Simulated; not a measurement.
# C$_{2}$H$_{7}$ClOSi: what the fields show

```yaml
atoms:
  - { symbol: O, position_ang: [-0.8979, 1.3229, 1.4685] }
  - { symbol: C, position_ang: [-0.4355, -0.0280, 1.4234] }
  - { symbol: Si, position_ang: [0.9112, -0.3055, 0.1087] }
  - { symbol: C, position_ang: [0.1339, -0.3279, -1.6277] }
  - { symbol: Cl, position_ang: [-0.9544, 1.1109, -1.8753] }
  - { symbol: H, position_ang: [-1.2909, 1.5165, 0.6015] }
  - { symbol: H, position_ang: [-1.2681, -0.7450, 1.2930] }
  - { symbol: H, position_ang: [-0.0143, -0.2336, 2.4159] }
  - { symbol: H, position_ang: [1.5743, -1.6363, 0.2722] }
  - { symbol: H, position_ang: [1.9286, 0.7762, 0.1668] }
  - { symbol: H, position_ang: [-0.4903, -1.2139, -1.7858] }
  - { symbol: H, position_ang: [0.8804, -0.2914, -2.4272] }
```

These are results of an electronic-structure code, RKS r2SCAN-D4/6-31G*, not measurements.

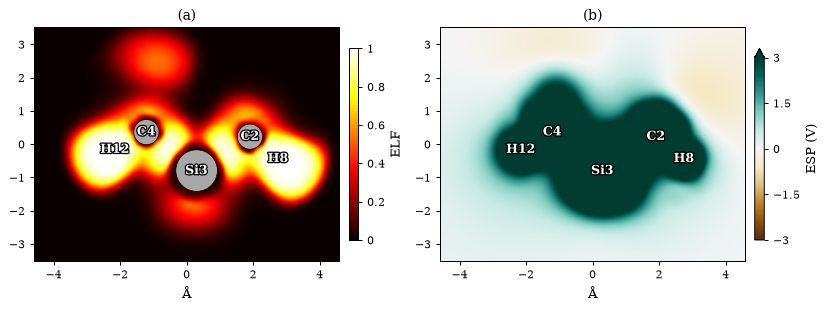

Figure 1. (a) ELF; (b) molecular electrostatic potential on the plane of atoms C2, Si3 and C4. Grey discs cover the atomic cores in the ELF map.

> Describe what can be read from this map.

- The section cuts through C, Si and H sites.
- C–Si (1.90 Å): the ELF peaks at about 0.95 between the atoms (a covalent bond).
- C–H (1.09 Å): the ELF climbs to about 1 towards the hydrogen, as it does in any bond to H: an ordinary covalent bond to hydrogen.
- In this plane, outside the dense part of the molecule, the potential is most negative (−0.6 V) near C2.

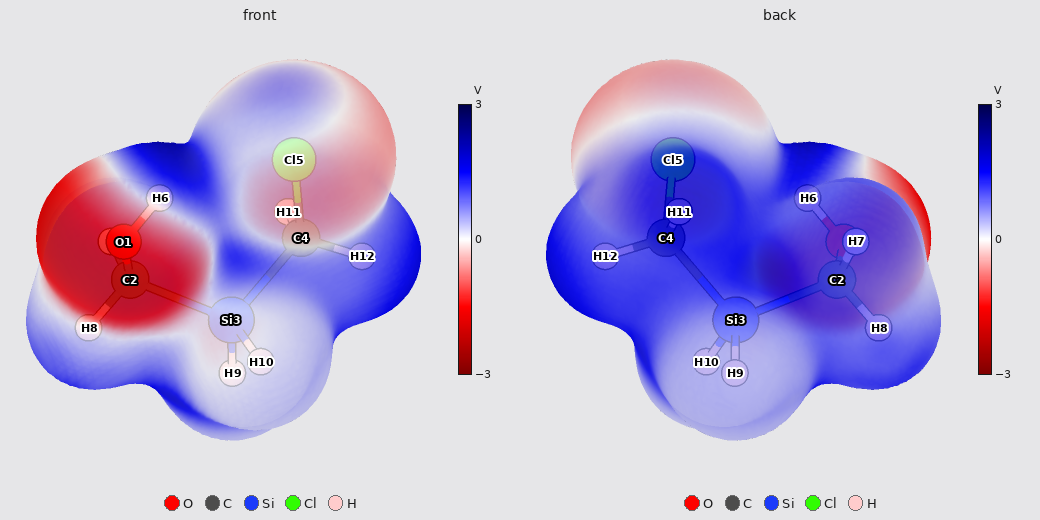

Figure 2. The molecular electrostatic potential painted on the density surface at 0.004 e/bohr³, seen from the front and from behind; the colour scale runs from red (negative) to blue (positive).

> Where is the surface potential most negative and most positive?

The most negative region (about −1.9 V) lies over O1, the most positive (about +2.0 V) over H6. Cl5 shows a σ-hole: about +0.7 V at the tip opposite its bond, against about −0.1 V on its flanks. O1 is a likely acceptor of a hydrogen bond.

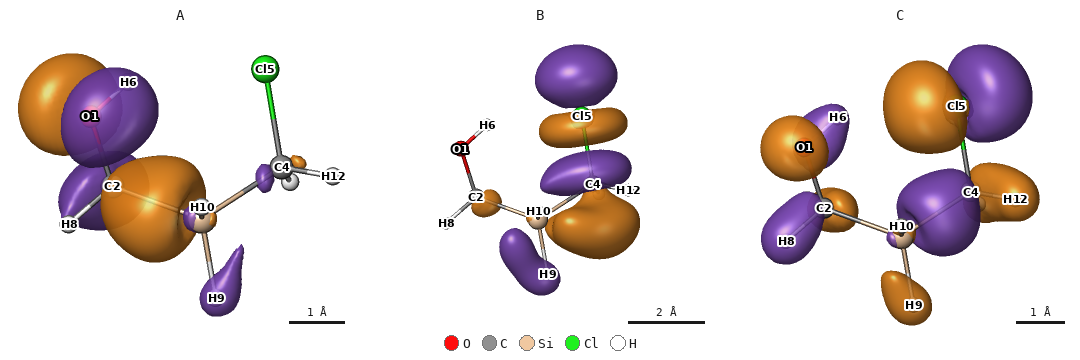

Figure 3. Three frontier orbitals at ±0.1 Å⁻³ᐟ² (orange and purple are the two phases), in no order.

> Which picture is the HOMO−1, the HOMO and the LUMO?

C is the HOMO−1 (−7.19 eV). It lies mainly on Cl5 (about 50 %), C4 (about 15 %), O1 (about 10 %) and Si3 (about 10 %). A is the HOMO (−5.93 eV). By Hirshfeld shares it lies mainly on O1 (about 60 %), C2 (about 15 %) and Si3 (about 10 %). B is the LUMO (−0.73 eV). By Hirshfeld shares it lies mainly on Cl5 (about 40 %), C4 (about 30 %) and Si3 (about 15 %).

> What is the HOMO–LUMO gap?

5.20 eV between the orbital energies.

Cost: the r2SCAN-D4/6-31G* relaxation behind this (12 atoms in its input) took 19 s of wall time on 2 threads of AMD EPYC 9R14 (Zen 4), with a peak memory of 0.19 GiB. Launch command: `dft run input.yaml --threads 2 --pin off --max-ram 3072MiB --backend cpu --events-out ev --progress --plain --runs-dir out`. The host was shared with other jobs. The program was a development build.
